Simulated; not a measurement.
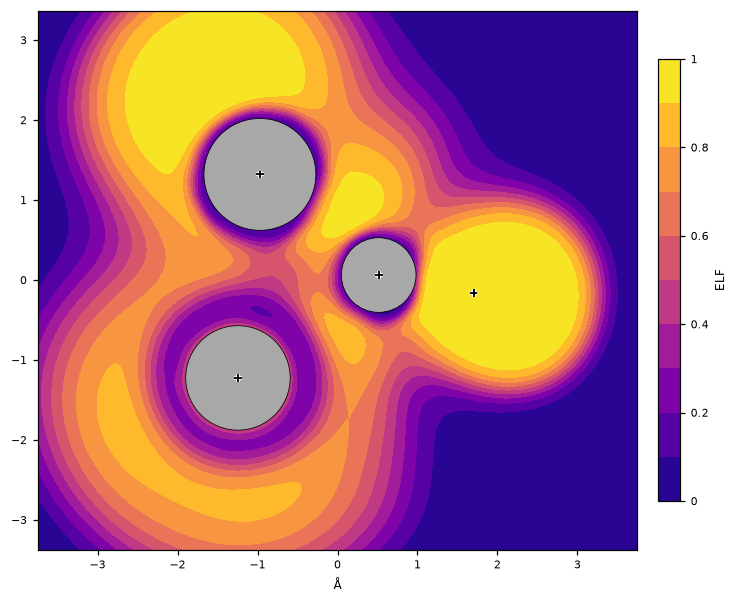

The electron localisation function on a plane through atoms (crosses mark nuclei in the plane; grey discs cover the cores).

These are results of isolated molecule in a Gaussian basis; Kohn-Sham density functional theory, functional PBE0, not measurements.

Candidates:
A. CH₇AlN (SMILES [CH3][AlH][NH3+]) (charge +1)
B. BHSbSi (SMILES [BH-]1=[Si]=[Sb]1) (charge −1)
C. CH₅AgGeO

Which candidate gave the map?

Answer. Candidate B: BHSbSi on the molecular plane, which holds B, Sb, Si and H. Si–B (1.95 Å): the ELF peaks at about 0.90 between the atoms; localised, covalent bonding. B–Sb (2.18 Å): the ELF peaks at about 0.80 in the valence shell of B, 0.8 Å from its nucleus, and drops to about 0.20 between the two atoms.

Run times: 3 timed runs behind this (inputs of 4 to 10 atoms) needed 2.8 to 9.6 s of wall time each, on 1 to 2 threads of various AMD EPYC and Intel Xeon processors. The hosts were shared, and the program was a development build.
